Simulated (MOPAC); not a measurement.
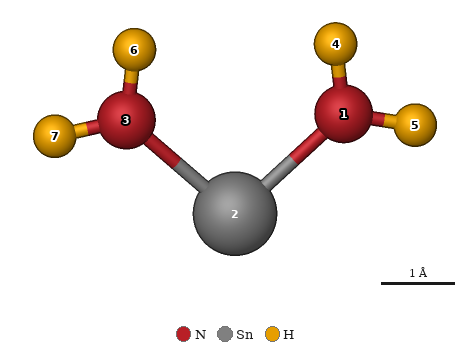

Figure 1. The input geometry (ball-and-stick view, seen at a tilt; atoms are numbered from 1 in the order of the input). Sticks mark near contacts. Bond lengths as drawn: H–N 1.01 Å and N–Sn 2.04 Å.

**SnN₂H₄: geometry relaxation (part 1 of 2)**

The run: geometry relaxation of SnN₂H₄. Method and program: PM7, closed shell, dispersion built in, COSMO solvent acetonitrile (MOPAC 23.2.5).

The geometry comes from this level: GFN2-xTB.

## The program's output
```
MOPAC v23.2.5
PM7 CALCULATION RESULTS

 *  PM7        - The PM7 Hamiltonian to be used
 *  EPS=35.7   - USE COSMO IMPLICIT SOLVATION MODEL
 *  EF         - USE EF ROUTINE FOR MINIMUM SEARCH
 *  THREADS=1  - MULTI-THREADING NOT USED
 *  CYCLES=    - DO A MAXIMUM OF 300 STEPS
 *  GNORM      - EXIT WHEN GRADIENT NORM DROPS BELOW 0.050
 *  AUX        - OUTPUT AUXILIARY INFORMATION
 *  GRADIENTS  - ALL GRADIENTS TO BE PRINTED
PM7 GNORM=0.05 EPS=35.7 GRADIENTS EF CYCLES=300 AUX(PRECISION=6) THREADS=1
 H4N2Sn, PM7
 [NH2][Sn][NH2]
   ATOM   CHEMICAL          X               Y               Z
  NUMBER   SYMBOL      (ANGSTROMS)     (ANGSTROMS)     (ANGSTROMS)

     1       N         -1.23577000  *  -0.30181000  *  -0.79590000  *
     2      Sn         -0.22966000  *   1.38143000  *  -0.22475000  *
     3       N          1.22453000  *   0.36418000  *   0.78611000  *
     4       H         -0.98206000  *  -1.25378000  *  -0.57709000  *
     5       H         -2.06738000  *  -0.33016000  *  -1.36638000  *
     6       H          1.29644000  *  -0.63750000  *   0.88516000  *
     7       H          1.99391000  *   0.77764000  *   1.29285000  *

          CARTESIAN COORDINATES

    NO.       ATOM           X           Y           Z

     1         N         -1.2358     -0.3018     -0.7959
     2        Sn         -0.2297      1.3814     -0.2248
     3         N          1.2245      0.3642      0.7861
     4         H         -0.9821     -1.2538     -0.5771
     5         H         -2.0674     -0.3302     -1.3664
     6         H          1.2964     -0.6375      0.8852
     7         H          1.9939      0.7776      1.2929

           Empirical Formula: H4 N2 Sn  =     7 atoms

      MOLECULAR POINT GROUP   :   C2v

      RHF CALCULATION, NO. OF DOUBLY OCCUPIED LEVELS = 9

          Geometry optimization using EF

          DIAGONAL MATRIX USED AS START HESSIAN
```

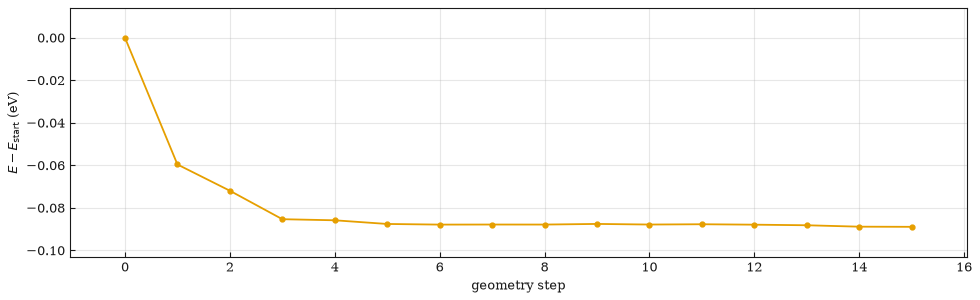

Figure 2. Progress of the relaxation, step by step (steps are counted from 0).

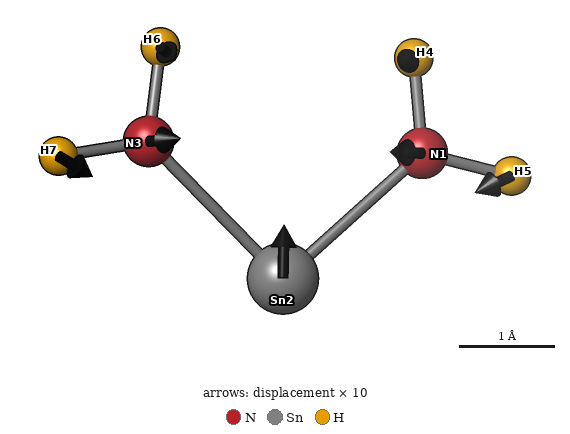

Figure 3. The starting structure with the displacements as black arrows, magnified 10 times (ball-and-stick view, seen at a tilt). The two geometries are laid on each other by the best rigid fit. The energy falls by 0.089 eV in 15 geometry steps. Largest force component: 1.7 eV/Å at the start, 0.051 eV/Å at the end. The atom that moves furthest after the best rigid fit is Sn2 (0.057 Å). Largest moves by element: Sn 0.057 Å, H 0.048 Å, N 0.045 Å. Among the contacts that change: N1–Sn2 2.042 → 1.988 Å, N1–H4 1.009 → 0.997 Å. (Atoms are counted from 1 in the order of the input.)

```
 CYCLE:     1 TIME:   0.004 TIME LEFT:  2.00D  GRAD.:    49.014 HEAT:  21.65609
 CYCLE:     2 TIME:   0.004 TIME LEFT:  2.00D  GRAD.:    33.247 HEAT:  20.28211
 CYCLE:     3 TIME:   0.000 TIME LEFT:  2.00D  GRAD.:    24.381 HEAT:  19.99724
 CYCLE:     4 TIME:   0.000 TIME LEFT:  2.00D  GRAD.:     5.912 HEAT:  19.68869
 CYCLE:     5 TIME:   0.004 TIME LEFT:  2.00D  GRAD.:     5.226 HEAT:  19.67688
 CYCLE:     6 TIME:   0.004 TIME LEFT:  2.00D  GRAD.:     4.017 HEAT:  19.63705
 CYCLE:     7 TIME:   0.000 TIME LEFT:  2.00D  GRAD.:     2.231 HEAT:  19.63012
 CYCLE:     8 TIME:   0.004 TIME LEFT:  2.00D  GRAD.:     1.262 HEAT:  19.63085
 CYCLE:     9 TIME:   0.016 TIME LEFT:  2.00D  GRAD.:     1.184 HEAT:  19.63054
 CYCLE:    10 TIME:   0.004 TIME LEFT:  2.00D  GRAD.:     1.477 HEAT:  19.63741
 CYCLE:    11 TIME:   0.000 TIME LEFT:  2.00D  GRAD.:     0.760 HEAT:  19.63079
 CYCLE:    12 TIME:   0.004 TIME LEFT:  2.00D  GRAD.:     0.646 HEAT:  19.63401
 CYCLE:    13 TIME:   0.000 TIME LEFT:  2.00D  GRAD.:     0.786 HEAT:  19.62932
 CYCLE:    14 TIME:   0.004 TIME LEFT:  2.00D  GRAD.:     1.561 HEAT:  19.62300
 CYCLE:    15 TIME:   0.008 TIME LEFT:  2.00D  GRAD.:     2.977 HEAT:  19.60760
 CYCLE:    16 TIME:   0.008 TIME LEFT:  2.00D  GRAD.:     2.278 HEAT:  19.60596

     TRUST RADIUS NOW LESS THAN  0.00010 OPTIMIZATION TERMINATING
      THE GEOMETRY MAY NOT BE COMPLETELY OPTIMIZED
      (TO CONTINUE, ADD 'LET DDMIN=0.0' TO THE KEYWORD LINE)

 -------------------------------------------------------------------------------
 PM7 GNORM=0.05 EPS=35.7 GRADIENTS EF CYCLES=300 AUX(PRECISION=6) THREADS=1
 H4N2Sn, PM7
 [NH2][Sn][NH2]

     GEOMETRY OPTIMISED USING EIGENVECTOR FOLLOWING (EF).
     SCF FIELD WAS ACHIEVED

                              PM7 CALCULATION

          FINAL HEAT OF FORMATION =         19.60596 KCAL/MOL =      82.03135 KJ/MOL
          VAN DER WAALS AREA      =        107.98 SQUARE ANGSTROMS

          DIELECTRIC ENERGY       =         -0.26629 EV
          COSMO AREA              =        107.98 SQUARE ANGSTROMS
          COSMO VOLUME            =         96.66 CUBIC ANGSTROMS

          GRADIENT NORM           =          2.27796          =       0.86099 PER ATOM
          IONIZATION POTENTIAL    =          8.898390 EV
          HOMO LUMO ENERGIES (EV) =         -8.898  2.021
          NO. OF FILLED LEVELS    =          9
          MOLECULAR WEIGHT        =        150.7350         POINT GROUP:  C2v

          MOLECULAR DIMENSIONS (Angstroms)

            Atom       Atom       Distance
            H     7    H     5     4.89456
            H     4   Sn     2     2.32178
            N     3    H     6     0.06926

          SCF CALCULATIONS        =         44

          WALL-CLOCK TIME         =      0.078 SECONDS
          COMPUTATION TIME        =      0.076 SECONDS

          LARGEST ATOMIC GRADIENTS

          Atom     Label                     Cartesian Gradients           Cartesian Coordinates       |Gradient|
                                           X          Y          Z        X          Y          Z

             1       N                  -0.908     -1.186      0.012   -1.20620   -0.27529   -0.80629      1.493
             2      Sn                   0.689      0.080      0.406   -0.22449    1.35099   -0.21916      0.804
             6       H                  -0.142      0.745      0.080    1.28811   -0.60773    0.84031      0.763
             4       H                   0.048      0.724     -0.232   -0.99066   -1.21171   -0.53959      0.762
             3       N                  -0.117     -0.251     -0.675    1.18766    0.38318    0.78737      0.730
             5       H                   0.663      0.076      0.201   -2.05656   -0.27432   -1.32670      0.697
             7       H                  -0.233     -0.188      0.207    1.97120    0.81065    1.23392      0.364

       FINAL  POINT  AND  DERIVATIVES

   PARAMETER     ATOM    TYPE            VALUE        GRADIENT
      1          1  N    CARTESIAN X    -1.206203     -0.907536  KCAL/ANGSTROM
      2          1  N    CARTESIAN Y    -0.275293     -1.186014  KCAL/ANGSTROM
      3          1  N    CARTESIAN Z    -0.806293      0.012243  KCAL/ANGSTROM
      4          2 Sn    CARTESIAN X    -0.224493      0.689269  KCAL/ANGSTROM
      5          2 Sn    CARTESIAN Y     1.350987      0.080497  KCAL/ANGSTROM
      6          2 Sn    CARTESIAN Z    -0.219162      0.406230  KCAL/ANGSTROM
      7          3  N    CARTESIAN X     1.187656     -0.117275  KCAL/ANGSTROM
      8          3  N    CARTESIAN Y     0.383180     -0.251403  KCAL/ANGSTROM
      9          3  N    CARTESIAN Z     0.787371     -0.674820  KCAL/ANGSTROM
     10          4  H    CARTESIAN X    -0.990664      0.047837  KCAL/ANGSTROM
     11          4  H    CARTESIAN Y    -1.211710      0.723855  KCAL/ANGSTROM
     12          4  H    CARTESIAN Z    -0.539587     -0.232312  KCAL/ANGSTROM
     13          5  H    CARTESIAN X    -2.056556      0.662761  KCAL/ANGSTROM
     14          5  H    CARTESIAN Y    -0.274324      0.076288  KCAL/ANGSTROM
     15          5  H    CARTESIAN Z    -1.326700      0.201439  KCAL/ANGSTROM
     16          6  H    CARTESIAN X     1.288106     -0.142259  KCAL/ANGSTROM
     17          6  H    CARTESIAN Y    -0.607728      0.744891  KCAL/ANGSTROM
     18          6  H    CARTESIAN Z     0.840306      0.080459  KCAL/ANGSTROM
     19          7  H    CARTESIAN X     1.971195     -0.232797  KCAL/ANGSTROM
     20          7  H    CARTESIAN Y     0.810645     -0.188115  KCAL/ANGSTROM
     21          7  H    CARTESIAN Z     1.233924      0.206761  KCAL/ANGSTROM

   ATOM   CHEMICAL          X               Y               Z
  NUMBER   SYMBOL      (ANGSTROMS)     (ANGSTROMS)     (ANGSTROMS)

     1       N         -1.20620310  *  -0.27529285  *  -0.80629316  *
     2      Sn         -0.22449307  *   1.35098652  *  -0.21916200  *
     3       N          1.18765552  *   0.38317987  *   0.78737106  *
     4       H         -0.99066424  *  -1.21170995  *  -0.53958696  *
     5       H         -2.05655582  *  -0.27432406  *  -1.32669954  *
     6       H          1.28810616  *  -0.60772815  *   0.84030577  *
     7       H          1.97119547  *   0.81064514  *   1.23392449  *

                             CARTESIAN COORDINATES

   1    N       -1.206203099    -0.275292847    -0.806293163
   2   Sn       -0.224493072     1.350986524    -0.219161998
   3    N        1.187655524     0.383179869     0.787371063
   4    H       -0.990664241    -1.211709947    -0.539586957
   5    H       -2.056555822    -0.274324061    -1.326699538
   6    H        1.288106162    -0.607728154     0.840305766
   7    H        1.971195472     0.810645136     1.233924489

           Empirical Formula: H4 N2 Sn  =     7 atoms

      MOLECULAR POINT GROUP   :   C2v

                  EIGENVALUES
 -34.61031 -34.06084 -16.06253 -15.56031 -14.37842 -13.25954  -9.81866  -9.65241
  -8.89839   2.02100   3.11936   3.18423   6.76552   7.01044   7.77309   7.83522

              NET ATOMIC CHARGES AND DIPOLE CONTRIBUTIONS

  ATOM NO.   TYPE          CHARGE      No. of ELECS.   s-Pop       p-Pop
    1          N          -1.013371        6.0134     1.58691     4.42646
    2         Sn           0.883497        3.1165     1.56625     1.55026
    3          N          -1.013065        6.0131     1.58685     4.42622
    4          H           0.287288        0.7127     0.71271
    5          H           0.283978        0.7160     0.71602
    6          H           0.287552        0.7124     0.71245
    7          H           0.284122        0.7159     0.71588
 DIPOLE           X         Y         Z       TOTAL
 POINT-CHG.    -0.564     3.429    -0.546     3.518
 HYBRID         0.991    -5.983     0.990     6.145
 SUM            0.428    -2.554     0.443     2.627

          ATOMIC ORBITAL ELECTRON POPULATIONS

     Atom    s        px        py        pz
    1  N   1.58691   1.43998   1.29716   1.68932
    2 Sn   1.56625   0.36973   0.89126   0.28926
    3  N   1.58685   1.45736   1.24627   1.72258
    4  H   0.71271
    5  H   0.71602
    6  H   0.71245
    7  H   0.71588

 *                    *
 * JOB ENDED NORMALLY *
 *                    *

 TOTAL JOB TIME:             0.08 SECONDS

 == MOPAC DONE ==
```

## Trajectory as extended XYZ (Å, eV, eV/Å), 16 frames, from step=0 to step=15
```
7
Properties=species:S:1:pos:R:3:forces:R:3 step=0 energy=0.93910
N    -1.2358   -0.3018   -0.7959    0.2624   0.4833   0.1359
Sn   -0.2297    1.3814   -0.2248    0.2837  -1.7397   0.2821
N     1.2245    0.3642    0.7861   -0.3683   0.3134  -0.2549
H    -0.9821   -1.2538   -0.5771    0.0454   0.4156   0.0120
H    -2.0674   -0.3302   -1.3664    0.3135   0.1792   0.2007
H     1.2964   -0.6375    0.8852   -0.1769   0.3581  -0.1342
H     1.9939    0.7776    1.2929   -0.3598  -0.0099  -0.2416
7
Properties=species:S:1:pos:R:3:forces:R:3 step=1 energy=0.87952
N    -1.2300   -0.2620   -0.7986    0.1168  -0.8370   0.1198
Sn   -0.2260    1.3512   -0.2208    0.1081  -0.1094   0.0817
N     1.2103    0.3958    0.7806   -0.0238  -0.7072   0.0186
H    -0.9815   -1.2299   -0.5778    0.0054   0.6015  -0.0255
H    -2.0597   -0.3172   -1.3523    0.0342   0.2987   0.0013
H     1.2905   -0.6164    0.8781   -0.1813   0.4824  -0.1419
H     1.9837    0.7818    1.2746   -0.0593   0.2711  -0.0539
```
